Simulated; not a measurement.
# Neighbours in CdHg₃Te₄, shell by shell

CdHg₃Te₄, cubic, space group P4̄3m (No. 215), with a = 6.569 Å. The picture shows the structure after relaxing cell and atoms with r²SCAN.

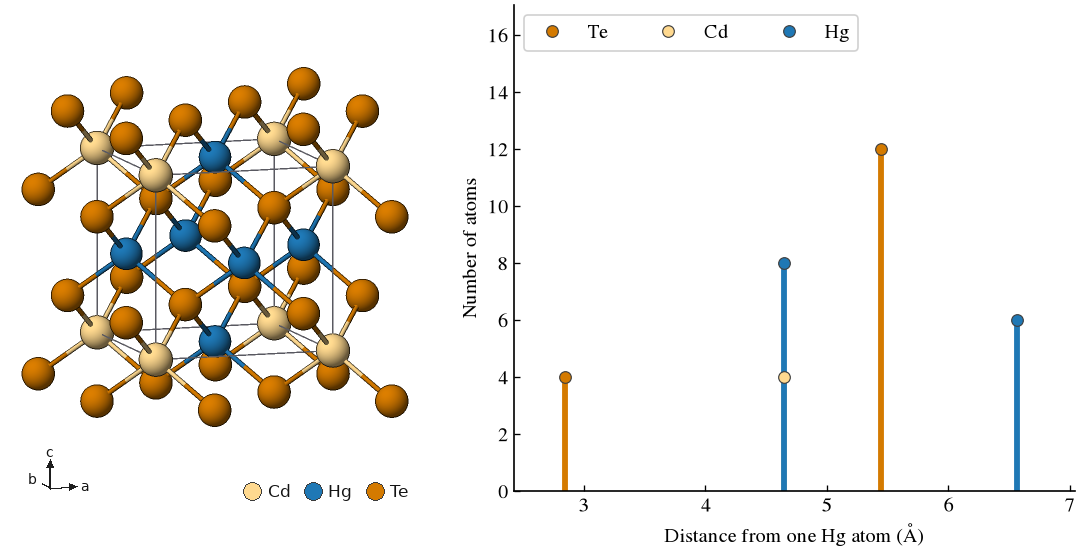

Counting outward from one Hg, the atoms come in shells: 4 Te at 2.85 Å, 4 Cd at 4.64 Å, 8 Hg at 4.64 Å and 12 Te at 5.45 Å. These are the distances at which a pair distribution function of the crystal peaks. The nearest other Hg atoms lie 4.64 Å away, 1.63 times as far as the first shell.

```
distance (Å)  element  atoms
       2.846       Te      4
       4.645       Cd      4
       4.645       Hg      8
       5.446       Te     12
       6.569       Hg      6
```

The structure was constructed for the calculation and doesn't come from an experiment.

Cost of the run (cell relaxation, r2SCAN, CdHg3Te4, 8 atoms, k-mesh 6×6×6, cutoff 500 eV): 4.3 min of wall time on 4 threads of Intel Xeon at 2.50GHz (Skylake/Cascade Lake), shared host.
